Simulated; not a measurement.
## Molecular dynamics, with input and output: BN$_{2}$H$_{4}$F (part 1 of 4)

System: BN$_{2}$H$_{4}$F.
Method: RKS B3LYP-D4/def2-SVP.

It belongs to a series of runs on one base structure; here: dynamics from the start. Figures and captions count atoms from 1; the log counts them from 0 in places.

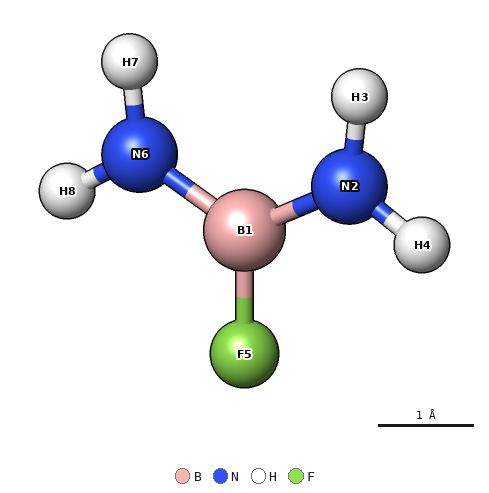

Fig. 1: The structure as given in the input (ball-and-stick view, seen at a tilt; atoms are numbered from 1 in the order of the input). Bond lengths as drawn: B–F 1.35 Å, B–N 1.41 Å and H–N 1.01 Å.

Input file:
```yaml
crystal:
  periodic: [false, false, false]
  atoms:
    - { symbol: B, position_ang: [-0.103576, 0.119441, 0.063532] }
    - { symbol: "N", position_ang: [-0.025653, -0.100511, 1.45878] }
    - { symbol: H, position_ang: [-0.805669, -0.374379, 2.039293] }
    - { symbol: H, position_ang: [0.846002, 0.010571, 1.959087] }
    - { symbol: F, position_ang: [1.030563, 0.483792, -0.579844] }
    - { symbol: "N", position_ang: [-1.282204, -0.014155, -0.70729] }
    - { symbol: H, position_ang: [-2.182545, -0.280254, -0.334456] }
    - { symbol: H, position_ang: [-1.278719, 0.155495, -1.704101] }
basis:
  gaussian: { orbitals: def2-SVP }
hamiltonian:
  xc: b3lyp
  dispersion: d4
md:
  timestep: 0.5
  n_steps: 250
  ensemble: nvt_langevin
  temperature: 700.0
  initial_velocities: maxwell_boltzmann
  seed: 970352
  friction: 0.01
```

Hardware: 2 threads of Arm Neoverse V2, 24 GiB of memory available, shared host.

Run as:
```bash
dft run input.yaml --threads 2 --pin off --max-ram 3072MiB --backend cpu --events-out ev --progress --plain --runs-dir out
```

The program's output:
```
Engine: dft, aarch64-unknown-linux-gnu
Functional definition: B3LYP
  parameter a0 = 0.2
  parameter ax = 0.72
  parameter ac = 0.81
  exchange = (1 - a0 - ax)*slater_x + ax*b88_x + a0*exact_x
  correlation = (1 - ac)*vwn_rpa_c + ac*lyp_c
844 factors; integrals over basis functions are off by at most 4.5e-4 eV
mean field evaluation 1: about -6427.7592 eV, gradient 7.2e1 eV
mean field evaluation 2: about -6420.8914 eV, gradient 9.0e1 eV
mean field evaluation 4: about -6437.6828 eV, gradient 3.5e0 eV
mean field evaluation 8: about -6437.6987 eV, gradient 1.6e-2 eV
mean field -6437.69869067 eV, -236.5810632532 hartree, gradient 4.8e-5 eV, S^2 0.000000; 0 other end points of the search recorded, 0 dependent functions left out
the calculation of the forces begins
reference -6437.69890474 eV, -236.5810711200 hartree; 16, 16 occupied and 60, 60 virtual orbitals, 844 factors
md step     0: t =     0.00 fs  T =   612.5 K  F+E_penalty+E_count = -6437.86236820 eV  E_kin = 0.633374 eV  (22 SCF iters)
these checks for a lower state are left out or cut short: starts, cluster_reference, orbital_swaps, neighbouring_geometries, increment
844 factors; integrals over basis functions are off by at most 4.0e-4 eV
mean field evaluation 16: about -6437.6708 eV, gradient 3.2e-2 eV
mean field -6437.67082185 eV, -236.5800390930 hartree, gradient 4.0e-5 eV, S^2 0.000000; 0 other end points of the search recorded, 0 dependent functions left out
the calculation of the forces begins
reference -6437.67103606 eV, -236.5800469652 hartree; 16, 16 occupied and 60, 60 virtual orbitals, 844 factors
md step     1: t =     0.50 fs  T =   625.4 K  F+E_penalty+E_count = -6437.83445940 eV  E_kin = 0.646739 eV  (24 SCF iters, 3 dispersion substeps)
[... from here on the SCF iterations and repeated set-up lines of each step are left out, up to the last step ...]
md step     2: t =     1.00 fs  T =   591.6 K  F+E_penalty+E_count = -6437.76438638 eV  E_kin = 0.611797 eV  (24 SCF iters, 3 dispersion substeps)
md step     3: t =     1.50 fs  T =   502.4 K  F+E_penalty+E_count = -6437.68516728 eV  E_kin = 0.519531 eV  (25 SCF iters, 3 dispersion substeps)
md step     4: t =     2.00 fs  T =   431.9 K  F+E_penalty+E_count = -6437.63193205 eV  E_kin = 0.446588 eV  (24 SCF iters, 3 dispersion substeps)
md step     5: t =     2.50 fs  T =   442.2 K  F+E_penalty+E_count = -6437.62071988 eV  E_kin = 0.457295 eV  (24 SCF iters, 3 dispersion substeps)
md step     6: t =     3.00 fs  T =   498.6 K  F+E_penalty+E_count = -6437.65028396 eV  E_kin = 0.515593 eV  (24 SCF iters, 3 dispersion substeps)
md step     7: t =     3.50 fs  T =   585.3 K  F+E_penalty+E_count = -6437.70321626 eV  E_kin = 0.605272 eV  (24 SCF iters, 3 dispersion substeps)
md step     8: t =     4.00 fs  T =   682.2 K  F+E_penalty+E_count = -6437.75338377 eV  E_kin = 0.705419 eV  (24 SCF iters, 3 dispersion substeps)
md step     9: t =     4.50 fs  T =   662.0 K  F+E_penalty+E_count = -6437.77099089 eV  E_kin = 0.684543 eV  (24 SCF iters, 3 dispersion substeps)
md step    10: t =     5.00 fs  T =   634.5 K  F+E_penalty+E_count = -6437.74139336 eV  E_kin = 0.656078 eV  (24 SCF iters, 3 dispersion substeps)
md step    11: t =     5.50 fs  T =   564.5 K  F+E_penalty+E_count = -6437.66669237 eV  E_kin = 0.583734 eV  (24 SCF iters, 3 dispersion substeps)
md step    12: t =     6.00 fs  T =   496.8 K  F+E_penalty+E_count = -6437.57507878 eV  E_kin = 0.513717 eV  (24 SCF iters, 3 dispersion substeps)
md step    13: t =     6.50 fs  T =   457.9 K  F+E_penalty+E_count = -6437.51072911 eV  E_kin = 0.473514 eV  (24 SCF iters, 3 dispersion substeps)
md step    14: t =     7.00 fs  T =   457.1 K  F+E_penalty+E_count = -6437.51086693 eV  E_kin = 0.472640 eV  (24 SCF iters, 3 dispersion substeps)
md step    15: t =     7.50 fs  T =   525.0 K  F+E_penalty+E_count = -6437.56869512 eV  E_kin = 0.542879 eV  (25 SCF iters, 3 dispersion substeps)
md step    16: t =     8.00 fs  T =   588.3 K  F+E_penalty+E_count = -6437.63975274 eV  E_kin = 0.608346 eV  (24 SCF iters, 3 dispersion substeps)
md step    17: t =     8.50 fs  T =   627.2 K  F+E_penalty+E_count = -6437.68499980 eV  E_kin = 0.648620 eV  (24 SCF iters, 3 dispersion substeps)
md step    18: t =     9.00 fs  T =   635.5 K  F+E_penalty+E_count = -6437.68402500 eV  E_kin = 0.657158 eV  (24 SCF iters, 3 dispersion substeps)
md step    19: t =     9.50 fs  T =   668.4 K  F+E_penalty+E_count = -6437.63753328 eV  E_kin = 0.691129 eV  (24 SCF iters, 3 dispersion substeps)
md step    20: t =    10.00 fs  T =   598.9 K  F+E_penalty+E_count = -6437.55988812 eV  E_kin = 0.619265 eV  (24 SCF iters, 3 dispersion substeps)
md step    21: t =    10.50 fs  T =   527.9 K  F+E_penalty+E_count = -6437.48010981 eV  E_kin = 0.545890 eV  (24 SCF iters, 3 dispersion substeps)
md step    22: t =    11.00 fs  T =   495.1 K  F+E_penalty+E_count = -6437.42696335 eV  E_kin = 0.511995 eV  (24 SCF iters, 3 dispersion substeps)
md step    23: t =    11.50 fs  T =   513.6 K  F+E_penalty+E_count = -6437.42031872 eV  E_kin = 0.531089 eV  (24 SCF iters, 3 dispersion substeps)
md step    24: t =    12.00 fs  T =   556.5 K  F+E_penalty+E_count = -6437.45785415 eV  E_kin = 0.575466 eV  (24 SCF iters, 3 dispersion substeps)
md step    25: t =    12.50 fs  T =   608.0 K  F+E_penalty+E_count = -6437.51925923 eV  E_kin = 0.628708 eV  (24 SCF iters, 3 dispersion substeps)
md step    26: t =    13.00 fs  T =   698.1 K  F+E_penalty+E_count = -6437.57951813 eV  E_kin = 0.721885 eV  (24 SCF iters, 3 dispersion substeps)
md step    27: t =    13.50 fs  T =   716.3 K  F+E_penalty+E_count = -6437.60903849 eV  E_kin = 0.740758 eV  (24 SCF iters, 3 dispersion substeps)
md step    28: t =    14.00 fs  T =   646.2 K  F+E_penalty+E_count = -6437.58441701 eV  E_kin = 0.668190 eV  (25 SCF iters, 3 dispersion substeps)
md step    29: t =    14.50 fs  T =   559.4 K  F+E_penalty+E_count = -6437.50870177 eV  E_kin = 0.578486 eV  (25 SCF iters, 3 dispersion substeps)
md step    30: t =    15.00 fs  T =   441.1 K  F+E_penalty+E_count = -6437.41925929 eV  E_kin = 0.456145 eV  (24 SCF iters, 3 dispersion substeps)
md step    31: t =    15.50 fs  T =   391.0 K  F+E_penalty+E_count = -6437.37642677 eV  E_kin = 0.404372 eV  (25 SCF iters, 3 dispersion substeps)
md step    32: t =    16.00 fs  T =   416.0 K  F+E_penalty+E_count = -6437.40607730 eV  E_kin = 0.430159 eV  (24 SCF iters, 3 dispersion substeps)
md step    33: t =    16.50 fs  T =   476.3 K  F+E_penalty+E_count = -6437.47843382 eV  E_kin = 0.492482 eV  (24 SCF iters, 3 dispersion substeps)
md step    34: t =    17.00 fs  T =   560.2 K  F+E_penalty+E_count = -6437.54565331 eV  E_kin = 0.579291 eV  (24 SCF iters, 3 dispersion substeps)
md step    35: t =    17.50 fs  T =   599.7 K  F+E_penalty+E_count = -6437.57052256 eV  E_kin = 0.620099 eV  (24 SCF iters, 3 dispersion substeps)
md step    36: t =    18.00 fs  T =   591.9 K  F+E_penalty+E_count = -6437.54456190 eV  E_kin = 0.612056 eV  (24 SCF iters, 3 dispersion substeps)
md step    37: t =    18.50 fs  T =   566.0 K  F+E_penalty+E_count = -6437.48170652 eV  E_kin = 0.585324 eV  (24 SCF iters, 3 dispersion substeps)
md step    38: t =    19.00 fs  T =   485.2 K  F+E_penalty+E_count = -6437.40859012 eV  E_kin = 0.501693 eV  (24 SCF iters, 3 dispersion substeps)
md step    39: t =    19.50 fs  T =   450.8 K  F+E_penalty+E_count = -6437.35240855 eV  E_kin = 0.466181 eV  (24 SCF iters, 3 dispersion substeps)
md step    40: t =    20.00 fs  T =   448.9 K  F+E_penalty+E_count = -6437.32451466 eV  E_kin = 0.464209 eV  (24 SCF iters, 3 dispersion substeps)
md step    41: t =    20.50 fs  T =   507.6 K  F+E_penalty+E_count = -6437.33678039 eV  E_kin = 0.524933 eV  (24 SCF iters, 3 dispersion substeps)
md step    42: t =    21.00 fs  T =   528.8 K  F+E_penalty+E_count = -6437.38027867 eV  E_kin = 0.546771 eV  (23 SCF iters, 3 dispersion substeps)
md step    43: t =    21.50 fs  T =   547.2 K  F+E_penalty+E_count = -6437.43201717 eV  E_kin = 0.565892 eV  (24 SCF iters, 3 dispersion substeps)
md step    44: t =    22.00 fs  T =   551.9 K  F+E_penalty+E_count = -6437.48154162 eV  E_kin = 0.570678 eV  (24 SCF iters, 3 dispersion substeps)
md step    45: t =    22.50 fs  T =   571.7 K  F+E_penalty+E_count = -6437.51769343 eV  E_kin = 0.591136 eV  (24 SCF iters, 3 dispersion substeps)
md step    46: t =    23.00 fs  T =   563.7 K  F+E_penalty+E_count = -6437.52031225 eV  E_kin = 0.582877 eV  (24 SCF iters, 3 dispersion substeps)
md step    47: t =    23.50 fs  T =   494.0 K  F+E_penalty+E_count = -6437.48117384 eV  E_kin = 0.510859 eV  (24 SCF iters, 3 dispersion substeps)
md step    48: t =    24.00 fs  T =   442.5 K  F+E_penalty+E_count = -6437.41298727 eV  E_kin = 0.457585 eV  (24 SCF iters, 3 dispersion substeps)
md step    49: t =    24.50 fs  T =   362.8 K  F+E_penalty+E_count = -6437.34946533 eV  E_kin = 0.375152 eV  (24 SCF iters, 3 dispersion substeps)
md step    50: t =    25.00 fs  T =   322.5 K  F+E_penalty+E_count = -6437.33106257 eV  E_kin = 0.333482 eV  (24 SCF iters, 3 dispersion substeps)
md step    51: t =    25.50 fs  T =   346.4 K  F+E_penalty+E_count = -6437.36714059 eV  E_kin = 0.358209 eV  (23 SCF iters, 3 dispersion substeps)
md step    52: t =    26.00 fs  T =   383.8 K  F+E_penalty+E_count = -6437.42340182 eV  E_kin = 0.396918 eV  (23 SCF iters, 3 dispersion substeps)
md step    53: t =    26.50 fs  T =   411.8 K  F+E_penalty+E_count = -6437.45631029 eV  E_kin = 0.425825 eV  (23 SCF iters, 3 dispersion substeps)
md step    54: t =    27.00 fs  T =   378.8 K  F+E_penalty+E_count = -6437.45110400 eV  E_kin = 0.391703 eV  (23 SCF iters, 3 dispersion substeps)
md step    55: t =    27.50 fs  T =   331.4 K  F+E_penalty+E_count = -6437.42480097 eV  E_kin = 0.342699 eV  (23 SCF iters, 3 dispersion substeps)
md step    56: t =    28.00 fs  T =   287.4 K  F+E_penalty+E_count = -6437.39677252 eV  E_kin = 0.297206 eV  (23 SCF iters, 3 dispersion substeps)
md step    57: t =    28.50 fs  T =   288.9 K  F+E_penalty+E_count = -6437.38283922 eV  E_kin = 0.298734 eV  (24 SCF iters, 3 dispersion substeps)
md step    58: t =    29.00 fs  T =   300.3 K  F+E_penalty+E_count = -6437.38061867 eV  E_kin = 0.310527 eV  (24 SCF iters, 3 dispersion substeps)
md step    59: t =    29.50 fs  T =   309.7 K  F+E_penalty+E_count = -6437.37854234 eV  E_kin = 0.320235 eV  (24 SCF iters, 3 dispersion substeps)
md step    60: t =    30.00 fs  T =   326.8 K  F+E_penalty+E_count = -6437.37927160 eV  E_kin = 0.337981 eV  (24 SCF iters, 3 dispersion substeps)
md step    61: t =    30.50 fs  T =   349.9 K  F+E_penalty+E_count = -6437.39357841 eV  E_kin = 0.361842 eV  (25 SCF iters, 3 dispersion substeps)
md step    62: t =    31.00 fs  T =   382.9 K  F+E_penalty+E_count = -6437.42748229 eV  E_kin = 0.395948 eV  (24 SCF iters, 3 dispersion substeps)
md step    63: t =    31.50 fs  T =   472.4 K  F+E_penalty+E_count = -6437.47506174 eV  E_kin = 0.488514 eV  (24 SCF iters, 3 dispersion substeps)
md step    64: t =    32.00 fs  T =   475.1 K  F+E_penalty+E_count = -6437.51968342 eV  E_kin = 0.491268 eV  (24 SCF iters, 3 dispersion substeps)
md step    65: t =    32.50 fs  T =   518.6 K  F+E_penalty+E_count = -6437.54400314 eV  E_kin = 0.536296 eV  (24 SCF iters, 3 dispersion substeps)
md step    66: t =    33.00 fs  T =   504.5 K  F+E_penalty+E_count = -6437.53485494 eV  E_kin = 0.521730 eV  (24 SCF iters, 3 dispersion substeps)
md step    67: t =    33.50 fs  T =   501.5 K  F+E_penalty+E_count = -6437.50142229 eV  E_kin = 0.518586 eV  (24 SCF iters, 3 dispersion substeps)
md step    68: t =    34.00 fs  T =   455.5 K  F+E_penalty+E_count = -6437.47817797 eV  E_kin = 0.470975 eV  (23 SCF iters, 3 dispersion substeps)
md step    69: t =    34.50 fs  T =   507.8 K  F+E_penalty+E_count = -6437.48496998 eV  E_kin = 0.525144 eV  (23 SCF iters, 3 dispersion substeps)
md step    70: t =    35.00 fs  T =   538.3 K  F+E_penalty+E_count = -6437.51692580 eV  E_kin = 0.556645 eV  (24 SCF iters, 3 dispersion substeps)
md step    71: t =    35.50 fs  T =   605.7 K  F+E_penalty+E_count = -6437.56446601 eV  E_kin = 0.626294 eV  (23 SCF iters, 3 dispersion substeps)
md step    72: t =    36.00 fs  T =   652.2 K  F+E_penalty+E_count = -6437.60681483 eV  E_kin = 0.674415 eV  (23 SCF iters, 3 dispersion substeps)
md step    73: t =    36.50 fs  T =   690.4 K  F+E_penalty+E_count = -6437.62611302 eV  E_kin = 0.713970 eV  (23 SCF iters, 3 dispersion substeps)
md step    74: t =    37.00 fs  T =   670.2 K  F+E_penalty+E_count = -6437.61903134 eV  E_kin = 0.692999 eV  (24 SCF iters, 3 dispersion substeps)
md step    75: t =    37.50 fs  T =   620.6 K  F+E_penalty+E_count = -6437.59331599 eV  E_kin = 0.641719 eV  (24 SCF iters, 3 dispersion substeps)
md step    76: t =    38.00 fs  T =   584.2 K  F+E_penalty+E_count = -6437.55280911 eV  E_kin = 0.604140 eV  (24 SCF iters, 3 dispersion substeps)
md step    77: t =    38.50 fs  T =   541.9 K  F+E_penalty+E_count = -6437.51496727 eV  E_kin = 0.560323 eV  (24 SCF iters, 3 dispersion substeps)
md step    78: t =    39.00 fs  T =   511.9 K  F+E_penalty+E_count = -6437.48917712 eV  E_kin = 0.529301 eV  (24 SCF iters, 3 dispersion substeps)
md step    79: t =    39.50 fs  T =   505.1 K  F+E_penalty+E_count = -6437.47407902 eV  E_kin = 0.522338 eV  (24 SCF iters, 3 dispersion substeps)
md step    80: t =    40.00 fs  T =   475.8 K  F+E_penalty+E_count = -6437.47884477 eV  E_kin = 0.492014 eV  (24 SCF iters, 3 dispersion substeps)
md step    81: t =    40.50 fs  T =   502.6 K  F+E_penalty+E_count = -6437.50365687 eV  E_kin = 0.519768 eV  (23 SCF iters, 3 dispersion substeps)
md step    82: t =    41.00 fs  T =   503.7 K  F+E_penalty+E_count = -6437.53900308 eV  E_kin = 0.520906 eV  (23 SCF iters, 3 dispersion substeps)
md step    83: t =    41.50 fs  T =   530.0 K  F+E_penalty+E_count = -6437.57546157 eV  E_kin = 0.548110 eV  (24 SCF iters, 3 dispersion substeps)
md step    84: t =    42.00 fs  T =   562.1 K  F+E_penalty+E_count = -6437.60467337 eV  E_kin = 0.581266 eV  (24 SCF iters, 3 dispersion substeps)
md step    85: t =    42.50 fs  T =   545.0 K  F+E_penalty+E_count = -6437.61663626 eV  E_kin = 0.563611 eV  (24 SCF iters, 3 dispersion substeps)
md step    86: t =    43.00 fs  T =   514.9 K  F+E_penalty+E_count = -6437.60686451 eV  E_kin = 0.532435 eV  (24 SCF iters, 3 dispersion substeps)
md step    87: t =    43.50 fs  T =   519.2 K  F+E_penalty+E_count = -6437.58188889 eV  E_kin = 0.536939 eV  (24 SCF iters, 3 dispersion substeps)
md step    88: t =    44.00 fs  T =   490.1 K  F+E_penalty+E_count = -6437.55553020 eV  E_kin = 0.506844 eV  (24 SCF iters, 3 dispersion substeps)
md step    89: t =    44.50 fs  T =   485.7 K  F+E_penalty+E_count = -6437.54064785 eV  E_kin = 0.502249 eV  (24 SCF iters, 3 dispersion substeps)
md step    90: t =    45.00 fs  T =   521.4 K  F+E_penalty+E_count = -6437.53981031 eV  E_kin = 0.539190 eV  (24 SCF iters, 3 dispersion substeps)
md step    91: t =    45.50 fs  T =   529.1 K  F+E_penalty+E_count = -6437.54801339 eV  E_kin = 0.547166 eV  (24 SCF iters, 3 dispersion substeps)
md step    92: t =    46.00 fs  T =   572.2 K  F+E_penalty+E_count = -6437.55749316 eV  E_kin = 0.591676 eV  (23 SCF iters, 3 dispersion substeps)
md step    93: t =    46.50 fs  T =   563.7 K  F+E_penalty+E_count = -6437.56125951 eV  E_kin = 0.582954 eV  (24 SCF iters, 3 dispersion substeps)
md step    94: t =    47.00 fs  T =   547.4 K  F+E_penalty+E_count = -6437.55621215 eV  E_kin = 0.566067 eV  (24 SCF iters, 3 dispersion substeps)
md step    95: t =    47.50 fs  T =   523.8 K  F+E_penalty+E_count = -6437.54055169 eV  E_kin = 0.541627 eV  (24 SCF iters, 3 dispersion substeps)
md step    96: t =    48.00 fs  T =   483.9 K  F+E_penalty+E_count = -6437.51712328 eV  E_kin = 0.500350 eV  (24 SCF iters, 3 dispersion substeps)
md step    97: t =    48.50 fs  T =   461.4 K  F+E_penalty+E_count = -6437.49206881 eV  E_kin = 0.477075 eV  (24 SCF iters, 3 dispersion substeps)
md step    98: t =    49.00 fs  T =   455.7 K  F+E_penalty+E_count = -6437.47653301 eV  E_kin = 0.471257 eV  (24 SCF iters, 3 dispersion substeps)
md step    99: t =    49.50 fs  T =   454.1 K  F+E_penalty+E_count = -6437.47709233 eV  E_kin = 0.469623 eV  (24 SCF iters, 3 dispersion substeps)
md step   100: t =    50.00 fs  T =   502.6 K  F+E_penalty+E_count = -6437.49399012 eV  E_kin = 0.519702 eV  (24 SCF iters, 3 dispersion substeps)
md step   101: t =    50.50 fs  T =   501.7 K  F+E_penalty+E_count = -6437.51922685 eV  E_kin = 0.518790 eV  (24 SCF iters, 3 dispersion substeps)
md step   102: t =    51.00 fs  T =   493.1 K  F+E_penalty+E_count = -6437.53629150 eV  E_kin = 0.509867 eV  (24 SCF iters, 3 dispersion substeps)
md step   103: t =    51.50 fs  T =   456.4 K  F+E_penalty+E_count = -6437.53200665 eV  E_kin = 0.471928 eV  (23 SCF iters, 3 dispersion substeps)
md step   104: t =    52.00 fs  T =   429.4 K  F+E_penalty+E_count = -6437.51088403 eV  E_kin = 0.444055 eV  (23 SCF iters, 3 dispersion substeps)
md step   105: t =    52.50 fs  T =   417.3 K  F+E_penalty+E_count = -6437.49380608 eV  E_kin = 0.431561 eV  (23 SCF iters, 3 dispersion substeps)
md step   106: t =    53.00 fs  T =   412.4 K  F+E_penalty+E_count = -6437.50419059 eV  E_kin = 0.426490 eV  (23 SCF iters, 3 dispersion substeps)
md step   107: t =    53.50 fs  T =   393.0 K  F+E_penalty+E_count = -6437.54078409 eV  E_kin = 0.406407 eV  (23 SCF iters, 3 dispersion substeps)
md step   108: t =    54.00 fs  T =   495.9 K  F+E_penalty+E_count = -6437.58619801 eV  E_kin = 0.512758 eV  (23 SCF iters, 3 dispersion substeps)
md step   109: t =    54.50 fs  T =   528.4 K  F+E_penalty+E_count = -6437.61522450 eV  E_kin = 0.546393 eV  (24 SCF iters, 3 dispersion substeps)
md step   110: t =    55.00 fs  T =   552.6 K  F+E_penalty+E_count = -6437.61868930 eV  E_kin = 0.571387 eV  (24 SCF iters, 3 dispersion substeps)
md step   111: t =    55.50 fs  T =   558.7 K  F+E_penalty+E_count = -6437.60676867 eV  E_kin = 0.577747 eV  (23 SCF iters, 3 dispersion substeps)
md step   112: t =    56.00 fs  T =   539.4 K  F+E_penalty+E_count = -6437.59141307 eV  E_kin = 0.557765 eV  (23 SCF iters, 3 dispersion substeps)
md step   113: t =    56.50 fs  T =   539.4 K  F+E_penalty+E_count = -6437.57569684 eV  E_kin = 0.557822 eV  (24 SCF iters, 3 dispersion substeps)
md step   114: t =    57.00 fs  T =   520.3 K  F+E_penalty+E_count = -6437.55666199 eV  E_kin = 0.538024 eV  (24 SCF iters, 3 dispersion substeps)
md step   115: t =    57.50 fs  T =   486.5 K  F+E_penalty+E_count = -6437.53228607 eV  E_kin = 0.503119 eV  (24 SCF iters, 3 dispersion substeps)
md step   116: t =    58.00 fs  T =   444.2 K  F+E_penalty+E_count = -6437.50729368 eV  E_kin = 0.459319 eV  (23 SCF iters, 3 dispersion substeps)
md step   117: t =    58.50 fs  T =   448.9 K  F+E_penalty+E_count = -6437.49160287 eV  E_kin = 0.464174 eV  (24 SCF iters, 3 dispersion substeps)
md step   118: t =    59.00 fs  T =   449.0 K  F+E_penalty+E_count = -6437.49111358 eV  E_kin = 0.464264 eV  (23 SCF iters, 3 dispersion substeps)
md step   119: t =    59.50 fs  T =   480.0 K  F+E_penalty+E_count = -6437.49958674 eV  E_kin = 0.496403 eV  (24 SCF iters, 3 dispersion substeps)
md step   120: t =    60.00 fs  T =   491.0 K  F+E_penalty+E_count = -6437.49761679 eV  E_kin = 0.507704 eV  (24 SCF iters, 3 dispersion substeps)
md step   121: t =    60.50 fs  T =   465.6 K  F+E_penalty+E_count = -6437.46791114 eV  E_kin = 0.481486 eV  (24 SCF iters, 3 dispersion substeps)
```

Run time: the B3LYP-D4/def2-SVP dynamics run behind this (8 atoms in its input) took 3.7 min of wall time on 2 threads of Arm Neoverse V2. The machine was shared, so the time is rough. The program was a development build.
